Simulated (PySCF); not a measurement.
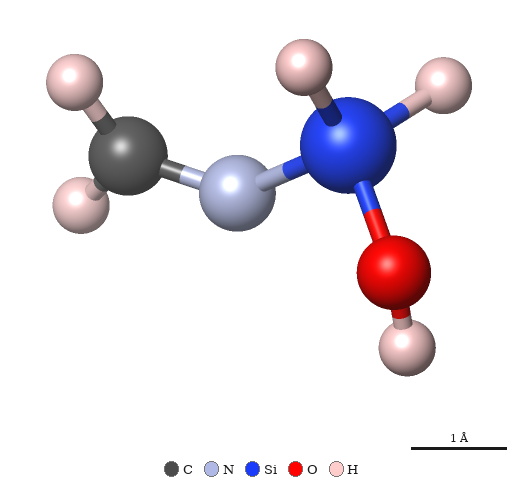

Starting structure of CH$_{5}$NOSi. Style: ball-and-stick. Shown at a tilt.

The start comes from GFN2-xTB. Its atoms were then displaced at random by about 0.01 Å.

All numbers below come from PBE0-D3(BJ)/def2-SVP geometry optimisation, gas phase (PySCF 2.14.0, density-fitted response routines).

```xyz
9

C     1.7643    0.2916    0.2000
N     0.6662    0.0298   -0.3715
Si   -0.9260   -0.4328    0.1611
O    -1.9257    0.4887   -0.6618
H     2.6174    0.5439   -0.4170
H     1.8869    0.3637    1.2776
H    -1.2841   -0.1699    1.5491
H    -0.9487   -1.8351   -0.2176
H    -1.7924    0.7029   -1.5537
```

Question: Where does the relaxation end?

Answer: The energy falls by 5.51 kcal/mol in 12 geometry steps. The atom that moves furthest after the best rigid fit is H7 (0.29 Å). By element the largest moves are H 0.29 Å, N 0.16 Å, O 0.11 Å, Si 0.10 Å, C 0.03 Å. Among the contacts that change: Si3–O4 1.589 → 1.658 Å, Si3–H8 1.453 → 1.493 Å, Si3–H7 1.457 → 1.493 Å, O4–H9 0.927 → 0.962 Å. Bond angles that change, for instance: C1–N2–Si3 135.3° → 125.5°, Si3–O4–H9 122.8° → 116.1°, N2–Si3–H7 117.9° → 113.0°. The run took 25 s on 1 thread of Arm Neoverse V1 (shared host).

The structure at the end:

```xyz
9

C     1.7376    0.3063    0.2079
N     0.7480   -0.0190   -0.5028
Si   -0.8532   -0.4036    0.0964
O    -1.9630    0.5920   -0.6285
H     2.7149    0.5408   -0.2559
H     1.7184    0.3844    1.3178
H    -0.9978   -0.1690    1.5642
H    -1.0788   -1.8399   -0.2423
H    -1.9684    0.5908   -1.5906
```

The end point in the same view:

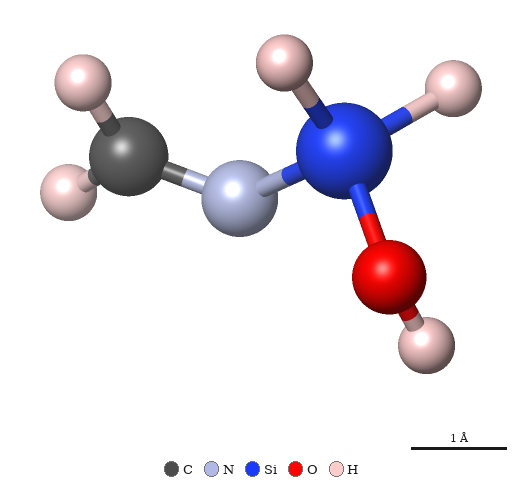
